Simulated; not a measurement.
## Geometry relaxation of GeNH8OF (part 1 of 2)

The run: geometry relaxation of GeNH8OF. Method and program: RKS BHLYP/def2-SVP.

The input holds or restrains some coordinates. It belongs to a series of runs on one base structure; here: pulled along the bonds that form and break, towards end B. Figures and captions count atoms from 1; the log counts them from 0 in places.

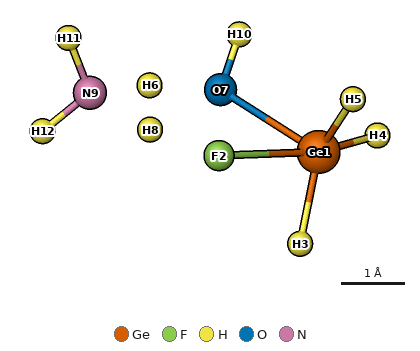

Fig. 1: The input geometry (ball-and-stick view, seen at a tilt; atoms are numbered from 1 in the order of the input). Sticks mark near contacts.

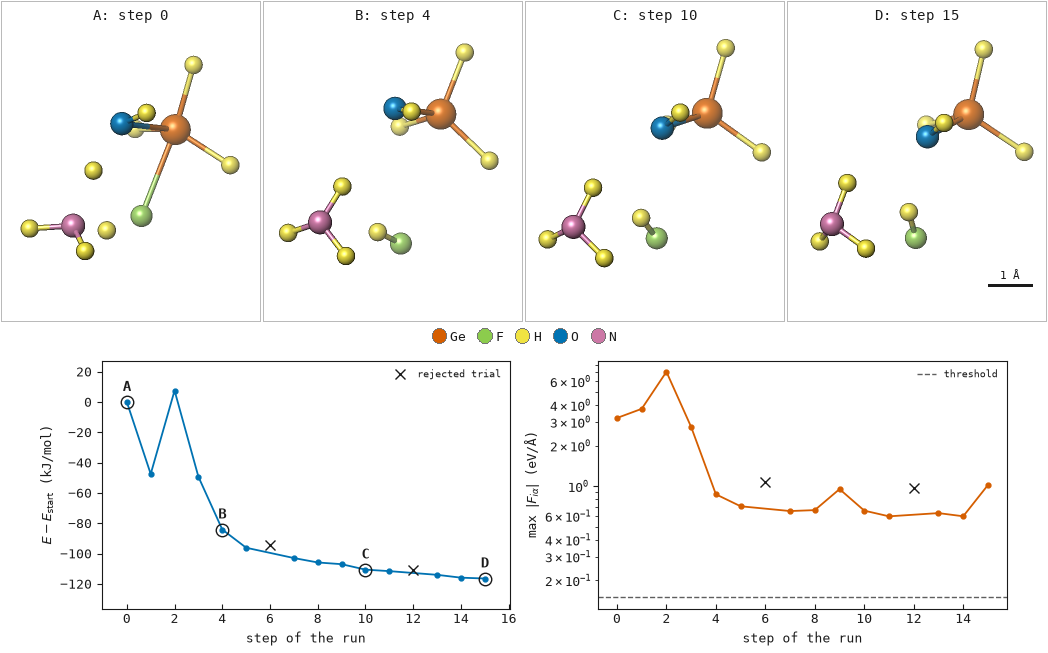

Fig. 2: Frames of the restrained relaxation (ball-and-stick view, seen at a tilt) above the curves, on which the letters mark them (the first geometry is step 0 here and step 1 in the log).

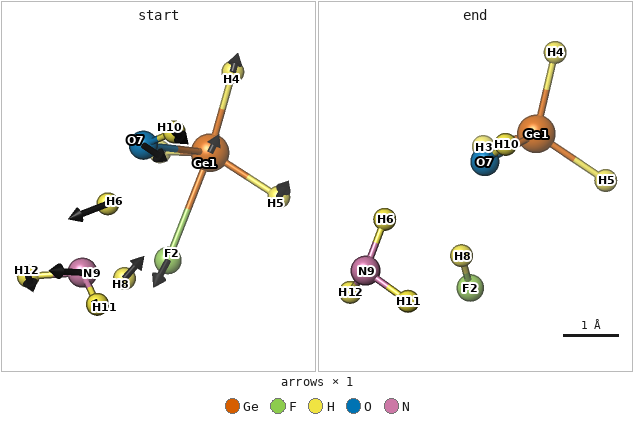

Fig. 3: Before (left) and after (right) the restrained relaxation, at one scale (ball-and-stick view, seen at a tilt). The black arrows give the displacements, at true length. The largest move after the best rigid fit is that of H6, 0.82 Å. By element the largest moves are H 0.82 Å, N 0.79 Å, O 0.62 Å, F 0.61 Å, Ge 0.38 Å. Distances before and after: Ge1–F2 2.110 → 3.071 Å, Ge1–O7 2.170 → 1.836 Å, H6–N9 1.336 → 1.014 Å, F2–H8 1.206 → 0.912 Å. New bonds form: F2–H8 (1.21 → 0.91 Å), H6–N9 (1.34 → 1.01 Å). Among the angles that change: H4–Ge1–O7 87.1° → 106.6°, H3–Ge1–H5 128.0° → 113.4°, H4–Ge1–H5 105.4° → 111.1°. Over 15 geometry steps the energy falls by 116.4 kJ/mol. Largest force component: 3.2 eV/Å at the start, 1 eV/Å at the end. The line search rejected the trial steps at points 6, 12 (counted from 0) and went back. (Atoms are counted from 1 in the order of the input.)

The input that produced these results follows, with the program's output.

Input
```yaml
crystal:
  periodic: [false, false, false]
  atoms:
    - { symbol: Ge, position_ang: [-1.6529, -0.5865, -0.4604] }
    - { symbol: F, position_ang: [0.0974, -0.0012, -1.4835] }
    - { symbol: H, position_ang: [-1.2338, -1.8954, -1.0418] }
    - { symbol: H, position_ang: [-2.7574, -0.8934, 0.584] }
    - { symbol: H, position_ang: [-2.1218, 0.6403, -1.1877] }
    - { symbol: H, position_ang: [0.8425, 0.2004, 0.885] }
    - { symbol: O, position_ang: [-0.3453, -0.1453, 1.2147] }
    - { symbol: H, position_ang: [1.1099, 0.2778, -0.8899] }
    - { symbol: "N", position_ang: [1.9116, 0.518, 0.1492] }
    - { symbol: H, position_ang: [-0.745, 0.5426, 1.7449] }
    - { symbol: H, position_ang: [2.2186, 1.4706, 0.2463] }
    - { symbol: H, position_ang: [2.6763, -0.1279, 0.2393] }
basis:
  gaussian: { orbitals: def2-SVP }
hamiltonian:
  xc: { name: BHLYP }
relax:
  f_tol: 0.15
  max_steps: 25
  restrain:
    - { distance: [0, 6], at: 1.86, k: 30.0 }
    - { distance: [5, 8], at: 1.02, k: 30.0 }
    - { distance: [7, 1], at: 0.88, k: 30.0 }
    - { distance: [0, 1], at: 3.07, k: 30.0 }
    - { distance: [5, 6], at: 2.27, k: 30.0 }
    - { distance: [7, 8], at: 2.32, k: 30.0 }
```

Launch command:
```bash
dft run input.yaml --threads 2 --pin off --max-ram 3072MiB --backend cpu --events-out ev --progress --plain --runs-dir out
```

Output
```
The last accepted step is kept in [file] (removed where the run ends without a failure and the disk answers)
Engine: dft, aarch64-unknown-linux-gnu
Functional definition: BHLYP
  parameter a = 0.5
  exchange = (1 - a)*b88_x + a*exact_x
  correlation = lyp_c
1226 factors; integrals over basis functions are off by at most 3.7e-4 eV
mean field evaluation 1: about -62880.2739 eV, gradient 5.7e1 eV
mean field evaluation 2: about -62879.2606 eV, gradient 6.2e1 eV
mean field evaluation 4: about -62885.9520 eV, gradient 2.3e0 eV
mean field evaluation 8: about -62885.9979 eV, gradient 1.4e-1 eV
mean field evaluation 16: about -62885.9979 eV, gradient 6.5e-5 eV
mean field -62885.99792135 eV, -2311.0177979493 hartree, gradient 6.5e-5 eV, S^2 0.000000; 0 other end points of the search recorded, 0 dependent functions left out
the calculation of the forces begins
reference -62885.99810408 eV, -2311.0178046645 hartree; 32, 32 occupied and 82, 82 virtual orbitals, 1226 factors
relax step   1: F+E_penalty+E_count = -62885.99792135 eV  Δ(F+E_penalty+E_count) = +0.000e0 eV  max|allowed force component| = 3.212e0 eV/Å  E_restraint = 47.63057060 eV  max|allowed force component, restraints' pulls added| = 3.597e1 eV/Å  Δτ_max = 0.0000 Å  (26 SCF iters, accepted)
  distance Ge 0 - O 6 = 2.1704 Å
  distance H 5 - N 8 = 1.3361 Å
  distance H 7 - F 1 = 1.2064 Å
  distance Ge 0 - F 1 = 2.1102 Å
  distance H 5 - O 6 = 1.2803 Å
  distance H 7 - N 8 = 1.3342 Å
these checks for a lower state are left out or cut short: starts, cluster_reference, orbital_swaps, neighbouring_geometries, increment
1226 factors; integrals over basis functions are off by at most 3.5e-4 eV
mean field -62886.48994130 eV, -2311.0358793488 hartree, gradient 1.6e-5 eV, S^2 0.000000; 0 other end points of the search recorded, 0 dependent functions left out
[... from here on the field's lines of each further geometry are left out, up to the last ...]
relax step   2: F+E_penalty+E_count = -62886.48994130 eV  Δ(F+E_penalty+E_count) = -4.920e-1 eV  max|allowed force component| = 3.757e0 eV/Å  E_restraint = 19.72018233 eV  max|allowed force component, restraints' pulls added| = 2.378e1 eV/Å  Δτ_max = 0.1945 Å  (35 SCF iters, accepted)
relax step   3: F+E_penalty+E_count = -62885.91970274 eV  Δ(F+E_penalty+E_count) = +5.702e-1 eV  max|allowed force component| = 7.076e0 eV/Å  E_restraint = 4.85414177 eV  max|allowed force component, restraints' pulls added| = 1.291e1 eV/Å  Δτ_max = 0.1946 Å  (35 SCF iters, accepted)
relax step   4: F+E_penalty+E_count = -62886.50921859 eV  Δ(F+E_penalty+E_count) = -5.895e-1 eV  max|allowed force component| = 2.755e0 eV/Å  E_restraint = 0.78999957 eV  max|allowed force component, restraints' pulls added| = 4.772e0 eV/Å  Δτ_max = 0.1977 Å  (30 SCF iters, accepted)
relax step   5: F+E_penalty+E_count = -62886.86982831 eV  Δ(F+E_penalty+E_count) = -3.606e-1 eV  max|allowed force component| = 8.719e-1 eV/Å  E_restraint = 0.09798772 eV  max|allowed force component, restraints' pulls added| = 2.627e0 eV/Å  Δτ_max = 0.1946 Å  (30 SCF iters, accepted)
relax step   6: F+E_penalty+E_count = -62886.99413247 eV  Δ(F+E_penalty+E_count) = -1.243e-1 eV  max|allowed force component| = 7.106e-1 eV/Å  E_restraint = 0.05959956 eV  max|allowed force component, restraints' pulls added| = 1.833e0 eV/Å  Δτ_max = 0.2000 Å  (29 SCF iters, accepted)
relax step   7: F+E_penalty+E_count = -62886.97210596 eV  Δ(F+E_penalty+E_count) = +2.203e-2 eV  max|allowed force component| = 1.075e0 eV/Å  E_restraint = 0.05639056 eV  max|allowed force component, restraints' pulls added| = 1.421e0 eV/Å  Δτ_max = 0.1962 Å  (30 SCF iters, rejected (line search))
relax step   8: F+E_penalty+E_count = -62887.06464811 eV  Δ(F+E_penalty+E_count) = -7.052e-2 eV  max|allowed force component| = 6.549e-1 eV/Å  E_restraint = 0.03937136 eV  max|allowed force component, restraints' pulls added| = 9.573e-1 eV/Å  Δτ_max = 0.0981 Å  (30 SCF iters, accepted)
relax step   9: F+E_penalty+E_count = -62887.09484740 eV  Δ(F+E_penalty+E_count) = -3.020e-2 eV  max|allowed force component| = 6.655e-1 eV/Å  E_restraint = 0.03030937 eV  max|allowed force component, restraints' pulls added| = 5.148e-1 eV/Å  Δτ_max = 0.1000 Å  (30 SCF iters, accepted)
relax step  10: F+E_penalty+E_count = -62887.10655192 eV  Δ(F+E_penalty+E_count) = -1.170e-2 eV  max|allowed force component| = 9.529e-1 eV/Å  E_restraint = 0.02342813 eV  max|allowed force component, restraints' pulls added| = 5.095e-1 eV/Å  Δτ_max = 0.1452 Å  (30 SCF iters, accepted)
relax step  11: F+E_penalty+E_count = -62887.14385495 eV  Δ(F+E_penalty+E_count) = -3.730e-2 eV  max|allowed force component| = 6.595e-1 eV/Å  E_restraint = 0.05171982 eV  max|allowed force component, restraints' pulls added| = 2.181e0 eV/Å  Δτ_max = 0.1947 Å  (30 SCF iters, accepted)
relax step  12: F+E_penalty+E_count = -62887.15410060 eV  Δ(F+E_penalty+E_count) = -1.025e-2 eV  max|allowed force component| = 5.985e-1 eV/Å  E_restraint = 0.04636163 eV  max|allowed force component, restraints' pulls added| = 1.867e0 eV/Å  Δτ_max = 0.0312 Å  (31 SCF iters, accepted)
relax step  13: F+E_penalty+E_count = -62887.14313181 eV  Δ(F+E_penalty+E_count) = +1.097e-2 eV  max|allowed force component| = 9.655e-1 eV/Å  E_restraint = 0.07081868 eV  max|allowed force component, restraints' pulls added| = 2.751e0 eV/Å  Δτ_max = 0.1957 Å  (29 SCF iters, rejected (line search))
relax step  14: F+E_penalty+E_count = -62887.17933717 eV  Δ(F+E_penalty+E_count) = -2.524e-2 eV  max|allowed force component| = 6.324e-1 eV/Å  E_restraint = 0.03583116 eV  max|allowed force component, restraints' pulls added| = 1.124e0 eV/Å  Δτ_max = 0.0975 Å  (30 SCF iters, accepted)
relax step  15: F+E_penalty+E_count = -62887.19877549 eV  Δ(F+E_penalty+E_count) = -1.944e-2 eV  max|allowed force component| = 5.990e-1 eV/Å  E_restraint = 0.03209824 eV  max|allowed force component, restraints' pulls added| = 5.728e-1 eV/Å  Δτ_max = 0.0996 Å  (29 SCF iters, accepted)
the calculation of the forces begins
reference -62887.20470355 eV, -2311.0621463770 hartree; 32, 32 occupied and 82, 82 virtual orbitals, 1227 factors
relax step  16: F+E_penalty+E_count = -62887.20451497 eV  Δ(F+E_penalty+E_count) = -5.739e-3 eV  max|allowed force component| = 1.022e0 eV/Å  E_restraint = 0.02565101 eV  max|allowed force component, restraints' pulls added| = 7.956e-2 eV/Å  Δτ_max = 0.1457 Å  (30 SCF iters, accepted)
  distance Ge 0 - O 6 = 1.8358 Å
  distance H 5 - N 8 = 1.0139 Å
  distance H 7 - F 1 = 0.9120 Å
  distance Ge 0 - F 1 = 3.0712 Å
  distance H 5 - O 6 = 2.2702 Å
  distance H 7 - N 8 = 2.3277 Å
1227 factors; integrals over basis functions are off by at most 6.6e-4 eV
mean field evaluation 128: about -62887.0921 eV, gradient 6.3e0 eV
mean field -62887.20451497 eV, -2311.0621394471 hartree, gradient 1.9e-5 eV, S^2 0.000000; 1 other end points of the search recorded, 0 dependent functions left out
the calculation of the forces begins
reference -62887.20470355 eV, -2311.0621463770 hartree; 32, 32 occupied and 82, 82 virtual orbitals, 1227 factors
Total energy: -62887.20470355 eV, -2311.0621463770 hartree
Atom 0 at    -1.979912    -0.681939    -0.264404 Å, force     0.584520     0.299240     0.389345 eV/Å
Atom 1 at     0.639727     0.233812    -1.580181 Å, force     0.061184    -0.088015    -1.021654 eV/Å
Atom 2 at    -1.369248    -1.885614    -0.959392 Å, force    -0.012280    -0.011360     0.003178 eV/Å
Atom 3 at    -3.047164    -1.084245     0.758525 Å, force     0.002438     0.009407    -0.013330 eV/Å
Atom 4 at    -2.516025     0.368779    -1.232466 Å, force    -0.012701    -0.012582     0.003628 eV/Å
Atom 5 at     1.644180     0.125239     1.064073 Å, force     0.147045     0.073182    -0.060732 eV/Å
Atom 6 at    -0.593375     0.054186     0.687274 Å, force    -0.546284    -0.292461    -0.382088 eV/Å
Atom 7 at     0.596477     0.322005    -0.673470 Å, force    -0.226637     0.083591     0.901783 eV/Å
Atom 8 at     2.493666     0.506244     0.662548 Å, force     0.025906    -0.051008     0.203273 eV/Å
Atom 9 at    -0.871534     0.668136     1.364252 Å, force    -0.008467     0.005036    -0.002782 eV/Å
Atom 10 at     2.282385     1.431701     0.316272 Å, force    -0.008594    -0.004240     0.011822 eV/Å
Atom 11 at     2.720923    -0.058305    -0.142933 Å, force    -0.006130    -0.010790    -0.032444 eV/Å
Dipole moment:    -0.750346     0.037544     0.195184 e Å
```

Trajectory as extended XYZ (Å, eV, eV/Å), 16 frames, from step=1 to step=16
```
12
Properties=species:S:1:pos:R:3:forces:R:3 step=1 energy=-62885.99792
Ge   -1.6529   -0.5865   -0.4604    1.4949   0.6221   1.9646
F     0.0974   -0.0012   -1.4835    0.6739   0.1602   0.3516
H    -1.2338   -1.8954   -1.0418   -0.0759  -0.4916  -0.2617
H    -2.7574   -0.8934    0.5840   -0.0287   0.0052   0.0650
H    -2.1218    0.6403   -1.1877   -0.2994   0.2323  -0.2660
H     0.8425    0.2004    0.8850    0.8375   0.2841  -0.9136
O    -0.3453   -0.1453    1.2147   -0.4667  -0.1392  -1.8276
H     1.1099    0.2778   -0.8899    0.6931   0.2882   1.3474
N     1.9116    0.5180    0.1492   -3.2122  -1.0076  -0.5826
H    -0.7450    0.5426    1.7449   -0.0927  -0.0708   0.0908
H     2.2186    1.4706    0.2463    0.2032   0.1233  -0.0118
H     2.6763   -0.1279    0.2393    0.2730  -0.0060   0.0439
12
Properties=species:S:1:pos:R:3:forces:R:3 step=2 energy=-62886.48994
Ge   -1.7538   -0.6185   -0.3372    2.9329   1.2610   0.5580
F     0.2429    0.0488   -1.6026    1.0084   0.2425   0.3665
H    -1.2413   -1.8922   -1.0360   -0.1625   0.4172   0.2295
H    -2.7832   -0.9005    0.6089   -2.1850  -0.6651   1.2545
H    -2.1246    0.6318   -1.1805    0.1291  -0.5227   0.2672
H     1.0068    0.2420    0.8311    2.6917   0.7084  -1.1134
O    -0.5176   -0.1977    1.1930   -0.6510  -0.2367  -1.8786
H     1.0281    0.2537   -1.0210   -0.4653  -0.0591  -0.0485
N     1.9649    0.5330    0.2857   -3.7567  -1.1522  -0.1017
H    -0.7631    0.5435    1.7514   -0.4223  -0.2405  -0.2782
H     2.2388    1.4867    0.2570    0.3071   0.5380   0.3606
H     2.7024   -0.1307    0.2503    0.5736  -0.2909   0.3841
```

Timing: the BHLYP/def2-SVP relaxation behind this (12 atoms in its input) needed 1.7 min on 2 threads of Arm Neoverse N1, with a peak memory of 0.27 GiB. The host was shared, so the time is rough. The program was a development build.
